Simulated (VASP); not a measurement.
# Nb(111): what the settings do to the work function

Aim: find which settings matter for a slab model of Nb(111), and what they cost.

Main program and level: VASP 6.6.1; PBE; plane waves and PAW (Nb_pv), in the first sound run; inputs show where later runs differ.

## (1) Set-up

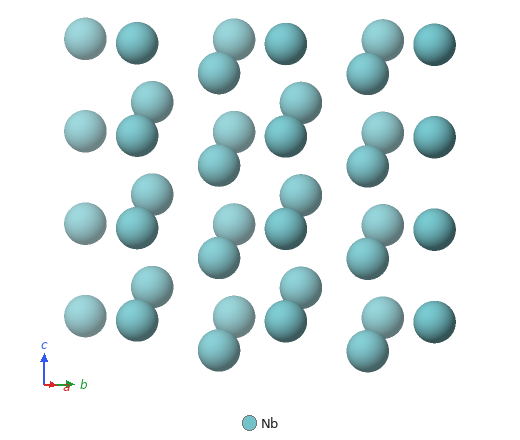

Start, viewed from the side, with the c axis up; niobium teal. 1×2×1 cells are drawn. Some periodic images of atoms are drawn too.

The cell holds 11 atoms: 11 Nb. Cell: a = 4.667 Å, b = 4.667 Å, c = 27.526 Å, α = 90.0°, β = 90.0°, γ = 60.0°. Vacuum lies along c.

Structure file:

```xyz
11
Lattice="4.6669 0.0000 0.0000 2.3335 4.0417 0.0000 0.0000 0.0000 27.5263" Properties=species:S:1:pos:R:3
Nb    4.6669    2.6944    9.0000
Nb    0.0000    0.0000    9.9526
Nb    2.3335    1.3472   10.9053
Nb    4.6669    2.6944   11.8579
Nb    0.0000    0.0000   12.8105
Nb    2.3335    1.3472   13.7631
Nb    4.6669    2.6944   14.7158
Nb    0.0000    0.0000   15.6684
Nb    2.3335    1.3472   16.6210
Nb    4.6669    2.6944   17.5737
Nb    0.0000    0.0000   18.5263
```

## (2) The base run

The base run sets the number that all others are held against.

INCAR

```
SYSTEM = Nb
PREC = Normal
ENCUT = 350
EDIFF = 1E-06
NELM = 120
ISMEAR = 1
SIGMA = 0.1
LREAL = .FALSE.
ALGO = Normal
GGA = PE
NBANDS = 75
LORBIT = 11
LWAVE = .FALSE.
LCHARG = .FALSE.
KPAR = 4
IDIPOL = 3
LDIPOL = .TRUE.
DIPOL = 0.5 0.5 0.5
LVHAR = .TRUE.
LVACPOTAV = .TRUE.
NEDOS = 1500
```

POSCAR

```
Nb
1.0
    4.6669047558      0.0000000000      0.0000000000
    2.3334523779      4.0416580756      0.0000000000
    0.0000000000      0.0000000000     27.5262794416
Nb
11
Direct
    0.6666666667      0.6666666667      0.3269602788
    0.0000000000      0.0000000000      0.3615682230
    0.3333333333      0.3333333333      0.3961761673
    0.6666666667      0.6666666667      0.4307841115
    0.0000000000      0.0000000000      0.4653920558
    0.3333333333      0.3333333333      0.5000000000
    0.6666666667      0.6666666667      0.5346079442
    0.0000000000      0.0000000000      0.5692158885
    0.3333333333      0.3333333333      0.6038238327
    0.6666666667      0.6666666667      0.6384317770
    0.0000000000      0.0000000000      0.6730397212
```

KPOINTS

```
Automatic mesh
0
Gamma
6 6 1
0 0 0
```

Potentials, in the order of the species: Nb_pv (PBE family, release 64).

Run with:

```sh
$ mpirun -np 4 vasp_std
```

The program printed:

```text
[banner, memory and clock lines left out]
running    4 mpi-ranks, on    1 nodes
 distrk:  each k-point on    1 cores,    4 groups
 distr:  one band on    1 cores,    1 groups

 POSCAR found type information on POSCAR Nb
 POSCAR found :  1 types and      11 ions
 LDA part: xc-table for (Slater+PW92), standard interpolation
 POSCAR, INCAR and KPOINTS ok, starting setup
 FFT: planning ... GRIDC
 FFT: planning ... GRID_SOFT
 FFT: planning ... GRID
 WAVECAR not read
 entering main loop
       N       E                     dE             d eps       ncg     rms          rms(c)
DAV:   1     0.118664868159E+04    0.11866E+04   -0.53407E+04  1386   0.111E+03
DAV:   2    -0.175850829562E+02   -0.12042E+04   -0.11647E+04  1137   0.616E+02
DAV:   3    -0.110375386183E+03   -0.92790E+02   -0.87963E+02  1644   0.140E+02
DAV:   4    -0.117641480298E+03   -0.72661E+01   -0.70342E+01  1580   0.403E+01
DAV:   5    -0.118080455948E+03   -0.43898E+00   -0.43204E+00  1788   0.871E+00    0.544E+01
DAV:   6    -0.154490649685E+03   -0.36410E+02   -0.28570E+02  1652   0.785E+01    0.352E+01
DAV:   7    -0.149519082863E+03    0.49716E+01   -0.71142E+02  1652   0.104E+02    0.230E+01
DAV:   8    -0.111081998108E+03    0.38437E+02   -0.16734E+02  1716   0.498E+01    0.204E+01
DAV:   9    -0.108843689364E+03    0.22383E+01   -0.18920E+01  1540   0.244E+01    0.162E+01
DAV:  10    -0.106414965015E+03    0.24287E+01   -0.59603E+00  1684   0.915E+00    0.120E+01
DAV:  11    -0.106122782252E+03    0.29218E+00   -0.44657E-01  1540   0.448E+00    0.105E+01
DAV:  12    -0.106061348009E+03    0.61434E-01   -0.50682E-02  1628   0.141E+00    0.999E+00
DAV:  13    -0.106036741695E+03    0.24606E-01   -0.49797E-03  1700   0.398E-01    0.989E+00
DAV:  14    -0.106027779201E+03    0.89625E-02   -0.49554E-04  1836   0.106E-01    0.986E+00
DAV:  15    -0.104981415694E+03    0.10464E+01   -0.13244E+00  1588   0.625E+00    0.530E+00
DAV:  16    -0.104797072827E+03    0.18434E+00   -0.79538E-01  1628   0.416E+00    0.254E+00
DAV:  17    -0.104809786443E+03   -0.12714E-01   -0.82047E-02  1420   0.187E+00    0.196E+00
DAV:  18    -0.104811674353E+03   -0.18879E-02   -0.45732E-03  1764   0.416E-01    0.176E+00
DAV:  19    -0.104810244651E+03    0.14297E-02   -0.15618E-02  1660   0.714E-01    0.904E-01
DAV:  20    -0.104808649980E+03    0.15947E-02   -0.10519E-02  1708   0.740E-01    0.560E-01
DAV:  21    -0.104808434776E+03    0.21520E-03   -0.29914E-03  1860   0.380E-01    0.734E-01
DAV:  22    -0.104809681226E+03   -0.12465E-02   -0.11020E-03  1684   0.203E-01    0.843E-01
DAV:  23    -0.104806633869E+03    0.30474E-02   -0.38040E-03  1620   0.433E-01    0.516E-01
DAV:  24    -0.104805980462E+03    0.65341E-03   -0.20506E-03  1852   0.219E-01    0.291E-01
DAV:  25    -0.104805884869E+03    0.95593E-04   -0.34623E-04  1540   0.115E-01    0.144E-01
DAV:  26    -0.104806019775E+03   -0.13491E-03   -0.59437E-04  1668   0.116E-01    0.919E-02
DAV:  27    -0.104806188797E+03   -0.16902E-03   -0.44530E-04  1604   0.147E-01    0.936E-02
DAV:  28    -0.104806402029E+03   -0.21323E-03   -0.17311E-04  1548   0.566E-02    0.949E-02
DAV:  29    -0.104806443140E+03   -0.41111E-04   -0.13808E-04  1556   0.652E-02    0.270E-02
DAV:  30    -0.104806505839E+03   -0.62699E-04   -0.32008E-05  1588   0.423E-02    0.233E-02
DAV:  31    -0.104806567328E+03   -0.61489E-04   -0.41539E-05  1428   0.329E-02    0.147E-02
DAV:  32    -0.104806591870E+03   -0.24542E-04   -0.57816E-06  1196   0.126E-02    0.142E-02
DAV:  33    -0.104806609811E+03   -0.17941E-04   -0.31722E-06   972   0.131E-02    0.933E-03
DAV:  34    -0.104806618881E+03   -0.90693E-05   -0.30336E-06  1012   0.841E-03    0.682E-03
DAV:  35    -0.104806624689E+03   -0.58082E-05   -0.64992E-07   844   0.458E-03    0.369E-03
DAV:  36    -0.104806626098E+03   -0.14088E-05   -0.45484E-07   764   0.418E-03    0.387E-03
DAV:  37    -0.104806629334E+03   -0.32365E-05   -0.30316E-07   796   0.408E-03    0.358E-03
DAV:  38    -0.104806636561E+03   -0.72265E-05   -0.54357E-07   836   0.419E-03    0.147E-03
DAV:  39    -0.104806638202E+03   -0.16411E-05   -0.13221E-07   756   0.314E-03    0.263E-03
DAV:  40    -0.104806638637E+03   -0.43524E-06   -0.12248E-07   796   0.196E-03
|                                                                             |
|           W    W    AA    RRRRR   N    N  II  N    N   GGGG   !!!           |
|           W    W   A  A   R    R  NN   N  II  NN   N  G    G  !!!           |
|           W    W  A    A  R    R  N N  N  II  N N  N  G       !!!           |
|           W WW W  AAAAAA  RRRRR   N  N N  II  N  N N  G  GGG   !            |
|           WW  WW  A    A  R   R   N   NN  II  N   NN  G    G                |
|           W    W  A    A  R    R  N    N  II  N    N   GGGG   !!!           |
|                                                                             |
|     Did not find any points to average over, which means that no vacuum     |
|     field-free region was found. Please increase the size of  your cell     |
|     in the dimension of the dipole correction to obtain accurate            |
|     workfunction values.                                                    |
|                                                                             |

   1 F= -.10480664E+03 E0= -.10480753E+03  d E =0.268011E-02
```

Elapsed: 58 s, on 4 MPI ranks of Intel Xeon 6975P-C (Granite Rapids), shared host; peak memory 1.2 GiB; 3.7 min of CPU time.

The logs omit lines about the potential files and the build; timing stands in the text.

Parts of OUTCAR (step 2):

```text
ion  position               nearest neighbor table
   1  0.667  0.667  0.327-   4 2.86   2 2.86   2 2.86   2 2.86   3 3.30   3 3.30   3 3.30
   2  0.000  0.000  0.362-   1 2.86   1 2.86   1 2.86   3 2.86   3 2.86   3 2.86   5 2.86   4 3.30
                             4 3.30   4 3.30
   3  0.333  0.333  0.396-   6 2.86   4 2.86   4 2.86   4 2.86   2 2.86   2 2.86   2 2.86   1 3.30
                             5 3.30   1 3.30   5 3.30   5 3.30   1 3.30
   4  0.667  0.667  0.431-   7 2.86   1 2.86   3 2.86   3 2.86   3 2.86   5 2.86   5 2.86   5 2.86
                             6 3.30   2 3.30   6 3.30   2 3.30   2 3.30   6 3.30
   5  0.000  0.000  0.465-   8 2.86   6 2.86   6 2.86   6 2.86   4 2.86   4 2.86   4 2.86   2 2.86
                             7 3.30   7 3.30   7 3.30   3 3.30   3 3.30   3 3.30
   6  0.333  0.333  0.500-   3 2.86   9 2.86   7 2.86   5 2.86   7 2.86   5 2.86   5 2.86   7 2.86
                             4 3.30   8 3.30   4 3.30   8 3.30   8 3.30   4 3.30
   7  0.667  0.667  0.535-   4 2.86   6 2.86   6 2.86   6 2.86   8 2.86   8 2.86   8 2.86  10 2.86
                             5 3.30   5 3.30   5 3.30   9 3.30   9 3.30   9 3.30
   8  0.000  0.000  0.569-   5 2.86  11 2.86   9 2.86   9 2.86   9 2.86   7 2.86   7 2.86   7 2.86
                             6 3.30  10 3.30   6 3.30  10 3.30   6 3.30  10 3.30
   9  0.333  0.333  0.604-   6 2.86   8 2.86   8 2.86   8 2.86  10 2.86  10 2.86  10 2.86  11 3.30
                             7 3.30   7 3.30  11 3.30  11 3.30   7 3.30
  10  0.667  0.667  0.638-  11 2.86  11 2.86  11 2.86   9 2.86   9 2.86   9 2.86   7 2.86   8 3.30
                             8 3.30   8 3.30
  11  0.000  0.000  0.673-   8 2.86  10 2.86  10 2.86  10 2.86   9 3.30   9 3.30   9 3.30

  LATTYP: Found a hexagonal cell.
 ALAT       =     4.6669047558
 C/A-ratio  =     5.8981875315

 Subroutine GETGRP returns: Found 12 space group operations
 (whereof  6 operations were pure point group operations)

The static configuration has the point symmetry C_3v.
 The point group associated with its full space group is D_3d.

 Found      7 irreducible k-points:

   k-points           NKPTS =      7   k-points in BZ     NKDIM =      7   number of bands    NBANDS=     75

   dimension x,y,z NGX =    24 NGY =   24 NGZ =  126
   dimension x,y,z NGXF=    48 NGYF=   48 NGZF=  252

   ENCUT  =  350.0 eV  25.72 Ry    5.07 a.u.   7.12  7.12 41.99*2*pi/ulx,y,z

   NELECT =     121.0000    total number of electrons

 k-points in reciprocal lattice and weights: Automatic mesh
   0.00000000  0.00000000  0.00000000       0.028
   0.16666667  0.00000000  0.00000000       0.167
   0.33333333  0.00000000  0.00000000       0.167
   0.50000000  0.00000000  0.00000000       0.083
   0.33333333  0.16666667  0.00000000       0.167
   0.50000000  0.16666667  0.00000000       0.333
  -0.33333333  0.33333333  0.00000000       0.056

 dipolmoment           0.000000      0.000000     -0.000000 electrons x Angstroem

 average (electrostatic) potential at core
       1 -40.7948       2 -40.1455       3 -40.3809       4 -40.1248       5 -40.0725
       6 -40.1367       7 -40.0725       8 -40.1248       9 -40.3809      10 -40.1455
      11 -40.7948

 E-fermi :  -0.0921

 k-point     1 :       0.0000    0.0000    0.0000
  band No.  band energies     occupation
    ...
     58      -0.6645      2.00000
     59      -0.5080      2.00000
     60      -0.5080      2.00000
     61      -0.3815      2.00033
     62      -0.3815      2.00033
     63       0.0363     -0.06992
     64       0.0363     -0.06992
     65       0.0680     -0.04605
     66       0.0996     -0.02073
     67       0.9747     -0.00000
    ...

 k-point     2 :       0.1667    0.0000    0.0000
  band No.  band energies     occupation
    ...
     57      -0.5154      2.00000
     58      -0.3531      2.00140
     59      -0.3222      2.00537
     60      -0.2838      2.02069
     61      -0.1370      1.68136
     62      -0.0249      0.10082
     63       0.0410     -0.06794
     64       0.1225     -0.00968
     65       0.2447     -0.00002
     66       0.5111     -0.00000
    ...

 k-point     3 :       0.3333    0.0000    0.0000
  band No.  band energies     occupation
    ...
     56      -0.4730      2.00000
     57      -0.4430      2.00001
     58      -0.3970      2.00014
     59      -0.3442      2.00211
     60      -0.0952      1.05308
     61       0.1614     -0.00198
     62       0.1670     -0.00153
     63       0.4253     -0.00000
     64       0.5065     -0.00000
     65       0.5998     -0.00000
    ...

  Total       -5.5641165     -5.5641165     -6.5060163      0.0000000      0.0000000      0.0000000
  in kB      -17.1700190    -17.1700190    -20.0765789      0.0000000      0.0000000      0.0000000
  external PRESSURE =     -18.1388723 kB  Pullay stress =       0.0000000 kB

  energy-cutoff  :      350.00
  volume of cell :      519.20
      direct lattice vectors                 reciprocal lattice vectors
     4.666904756  0.000000000  0.000000000     0.214274782 -0.123711603  0.000000000
     2.333452378  4.041658076  0.000000000     0.000000000  0.247423206  0.000000000
     0.000000000  0.000000000 27.526279442     0.000000000  0.000000000  0.036328920

 POSITION                                       TOTAL-FORCE (eV/Angst)
 -----------------------------------------------------------------------------------
      4.66690      2.69444      9.00000         0.000000      0.000000      1.532984
      0.00000      0.00000      9.95263         0.000000      0.000000      0.089352
      2.33345      1.34722     10.90526         0.000000      0.000000     -1.098618
      4.66690      2.69444     11.85788         0.000000      0.000000     -0.522700
      0.00000      0.00000     12.81051         0.000000      0.000000     -0.406397
      2.33345      1.34722     13.76314         0.000000      0.000000      0.000000
      4.66690      2.69444     14.71577         0.000000     -0.000000      0.406397
      0.00000      0.00000     15.66840        -0.000000      0.000000      0.522700
      2.33345      1.34722     16.62102        -0.000000      0.000000      1.098618
      4.66690      2.69444     17.57365        -0.000000      0.000000     -0.089352
      0.00000      0.00000     18.52628        -0.000000     -0.000000     -1.532984
 -----------------------------------------------------------------------------------
    total drift:                               -0.000000     -0.000000     -0.000000

  FREE ENERGIE OF THE ION-ELECTRON SYSTEM (eV)
  ---------------------------------------------------
  free  energy   TOTEN  =      -104.8066386370 eV

  energy  without entropy=     -104.8093187424  energy(sigma->0) =     -104.80753201

 vacuum level on the upper side and lower side of the slab         3.274         3.274

 total charge
# of ion       s       p       d       tot
------------------------------------------
    1        0.388   6.090   3.017   9.495
    2        0.431   6.207   3.130   9.768
    3        0.412   6.284   3.022   9.718
    4        0.419   6.317   3.088   9.824
    5        0.425   6.301   3.114   9.840
    6        0.433   6.314   3.083   9.830
    7        0.425   6.301   3.114   9.840
    8        0.419   6.317   3.088   9.824
    9        0.412   6.284   3.022   9.718
   10        0.431   6.207   3.130   9.768
   11        0.388   6.090   3.017   9.495
--------------------------------------------------
tot          4.584  68.710  33.827 107.121

[... 3 further parts left out ...]
```

This run has no spin polarisation. Its electron count is odd, so without a moment it is a metal by construction.

Numbers from this step:

```
electronic cycles                          : 40
electrons                                  : 121
free energy (TOTEN)                        : -104.8066 eV
energy at zero smearing                    : -104.8075 eV
Fermi energy                               : -0.0921 eV
metallic                                   : yes
dipole moment                              : 0, 0, 0 e·Å
vacuum levels                              : 3.274, 3.274 eV
work functions of the upper and lower face : 3.366, 3.366 eV
highest filled level below the vacuum      : 3.366 eV
```

Zero at the Fermi level. Table of planar average of the electrostatic potential by height:

| height (Å) | planar average of the electrostatic potential (eV) |
| --- | --- |
| 0 | 3.37 |
| 2 | 3.37 |
| 4 | 3.37 |
| 6 | 3.34 |
| 8 | 1.09 |
| 10 | -5.03 |
| 12 | -5.01 |
| 14 | -5.00 |
| 16 | -5.02 |
| 18 | -4.85 |
| 20 | 2.55 |
| 22 | 3.36 |
| 24 | 3.37 |
| 26 | 3.37 |

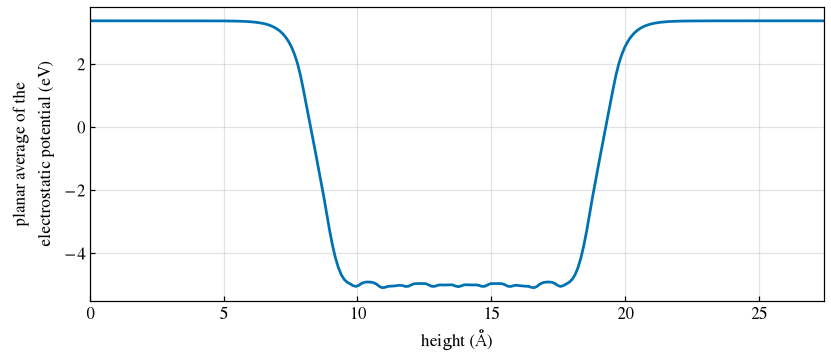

Planar average of the electrostatic potential, plotted against height.

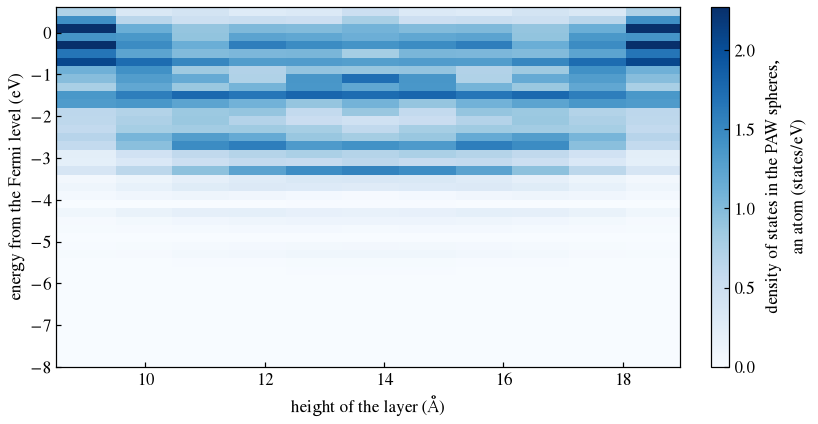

Density of states in the PAW spheres, an atom over height of the layer and energy from the Fermi level.

Force by atom:

| atom | x (eV/Å) | y (eV/Å) | z (eV/Å) | size |
| --- | --- | --- | --- | --- |
| Nb1 | 0.00 | 0.00 | 1.53 | 1.53 |
| Nb2 | 0.00 | 0.00 | 0.09 | 0.09 |
| Nb3 | 0.00 | 0.00 | -1.10 | 1.10 |
| Nb4 | 0.00 | 0.00 | -0.52 | 0.52 |
| Nb5 | 0.00 | 0.00 | -0.41 | 0.41 |
| Nb6 | 0.00 | 0.00 | 0.00 | 0.00 |
| Nb7 | 0.00 | 0.00 | 0.41 | 0.41 |
| Nb8 | 0.00 | 0.00 | 0.52 | 0.52 |
| Nb9 | 0.00 | 0.00 | 1.10 | 1.10 |
| Nb10 | 0.00 | 0.00 | -0.09 | 0.09 |
| Nb11 | 0.00 | 0.00 | -1.53 | 1.53 |

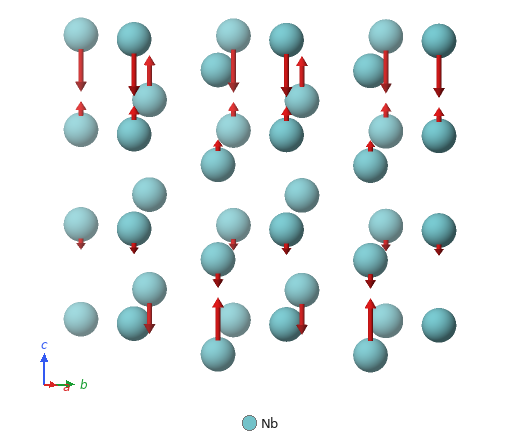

Force as arrows, the longest 1.53 eV/Å. 1×2×1 cells are drawn. Some periodic images of atoms are drawn too.

The highest filled level lies 3.37 eV below the vacuum at the upper face.

The map of layer states is cut here 0.5 eV above the Fermi level, so it leaves out the states above that.

(Continued in part 2 of 6.)

[Lines on the potential files, build, host, timing and source positions are cut from VASP's logs without a mark.]

[Logs are printed without paths, hosts, clocks, repeated set-up lines and the standing remarks that a program may print on its own settings, such as how far it seeks lower states.]

[Hosts, paths, dates, database ids (printed as entryN), source tags and the programs' standing remarks are cut or masked in the printed files.]

[Runs that stopped without an error message from VASP are left out.]

[In band tables of VASP the shares of atoms and orbitals are scaled to a sum of 1 inside the atoms' spheres.]
